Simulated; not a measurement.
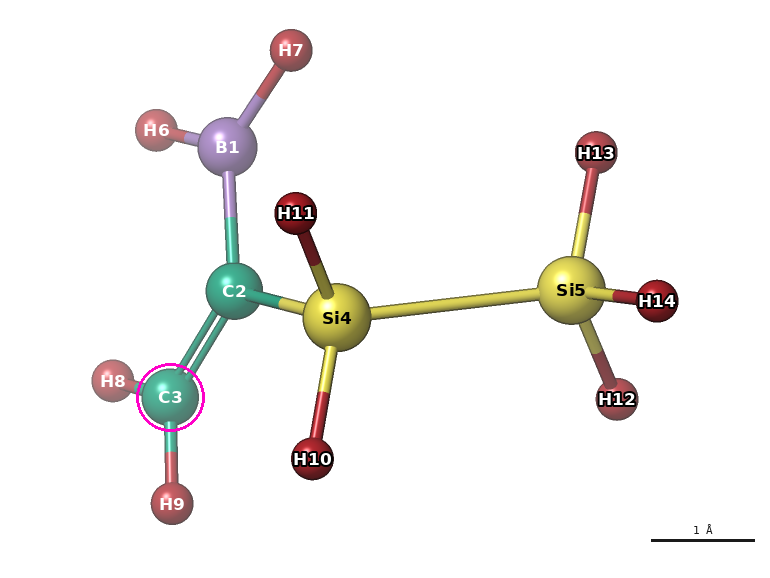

Orthographic view. Depth is shown by fading: the farther an atom, the more it takes the colour of the background. The computed structure is the end point of a PBE-D4/def2-SVP optimisation. No frequency run is at hand to confirm it as a minimum.

Q: Name the neighbours of the circled atom.

A: The circled atom is C3; it is bonded to C2, H8, H9.

Q: Of Si5 and H12, which is nearer the viewer?

A: Si5; the bond to H12 points away from the viewer, so it looks shorter than its 1.51 Å.

Q: What is the shortest path along bonds from the circled atom to H11?

A: C3–C2–Si4–H11, 3 bonds; through space the two are 3.91 Å apart.

Timing: the calculation behind this (14 atoms in its input) took 22 s on 4 threads of Arm Neoverse V1. The host was shared with other jobs. The program was a development build.
